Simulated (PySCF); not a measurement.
Frequency calculation, with input and output: HF

The run: frequency calculation of HF. Method and program: RKS PBE0-D4/def2-TZVP, density fitting (PySCF 2.14.0).

The geometry comes from this level: PBE0-D4/def2-TZVP.

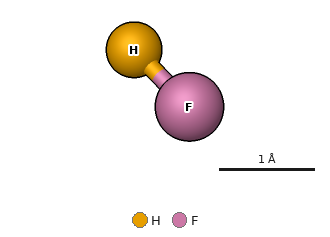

*The structure (ball-and-stick view, seen at an oblique angle).*

Bond lengths as drawn: F–H 0.92 Å.

### Key numbers

| quantity | value |
| --- | --- |
| outcome | converged |
| total energy | −2731.8039 eV |
| hardware | 4 threads of Arm Neoverse V1, 23 GiB of memory available, shared host |
| wall time | 2.6 s (CPU time 6 s) |
| peak memory | 0.42 GiB |

### The input
```python
import json, numpy as np
from pyscf import gto, scf, dft, mp, cc
EV, BOHR = 27.211386245988, 0.529177210903
mol = gto.M(atom="""
H 1.157239 1.469312 -0.847151
F 1.059499 1.480780 -1.761943
""", basis="def2-tzvp", charge=0, spin=0, max_memory=8670, verbose=0)
def mean_field(mol, dm=None):
    mf = dft.RKS(mol, xc="pbe0").density_fit()
    mf.conv_tol = 1e-9; mf.grids.level = 4
    mf.kernel(dm0=dm)
    if not mf.converged: mf = mf.newton().run(mf.mo_coeff, mf.mo_occ)
    assert mf.converged
    return mf
def d4(mol):
    from pyscf.dispersion.dftd4 import DFTD4Dispersion
    real = gto.M(atom=[(mol.atom_pure_symbol(i), mol.atom_coord(i)) for i in range(2)], unit='B', charge=mol.charge, spin=None, basis='def2-svp', verbose=0)
    r = DFTD4Dispersion(real, xc="pbe0", atm=True).get_dispersion(grad=True); return r["energy"], r["gradient"]
def energy_and_gradient(mol, dm=None):
    mf = mean_field(mol, dm); e, g = d4(mol)
    return mf, (mf.e_tot + e) * EV, (mf.nuc_grad_method().kernel()[:2] + g) * EV / BOHR
out = {}
from pyscf.hessian import thermo
mf = mean_field(mol); n = mol.natm; h = mf.Hessian().kernel(); x0 = mol.atom_coords()
for i in range(n):
    for a in range(3):
        g = []
        for s in (1, -1):
            x = x0.copy(); x[i, a] += s * 0.005; g.append(d4(mol.set_geom_(x, unit='B', inplace=False))[1])
        h[i, :, a, :] += (g[0] - g[1]) / 0.01
for i in range(n): h[i, i] -= h[i].sum(0)  # translational sum rule: the analytic Hessian lacks the grid's response
w = thermo.harmonic_analysis(mol, h, imaginary_freq=False)['freq_wavenumber']; r = w[w > 0] * 1.239842e-4; T = [298.15, 498.15, 698.15, 898.15]
print("Vibrations: " + " ".join(f"{a:.2f}" for a in w) + f" cm⁻¹, zero-point energy {r.sum() / 2:.6f} eV")
A = [r.sum() / 2 + 8.617333e-5 * t * np.log(1 - np.exp(-r / 8.617333e-5 / t)).sum() for t in T]
out.update(energy=(mf.e_tot + d4(mol)[0]) * EV, converged=True, hessian=(h.transpose(0, 2, 1, 3).reshape(3 * n, -1) * EV / BOHR**2).round(5).tolist(), temperatures=T, free_energy=A)
out['s2'] = mf.spin_square()[0]; out['nelec'] = mol.nelec
print(f"Total energy {out['energy']:.6f} eV, <S^2> {out['s2']:.4f}")
json.dump(out, open("out.json", "w"), default=float)
```

Launch command:
```bash
OMP_NUM_THREADS=4 python run.py
```

### The program's output
```
Vibrations: 4152.13 cm⁻¹, zero-point energy 0.257399 eV
Total energy -2731.803863 eV, <S^2> 0.0000
```
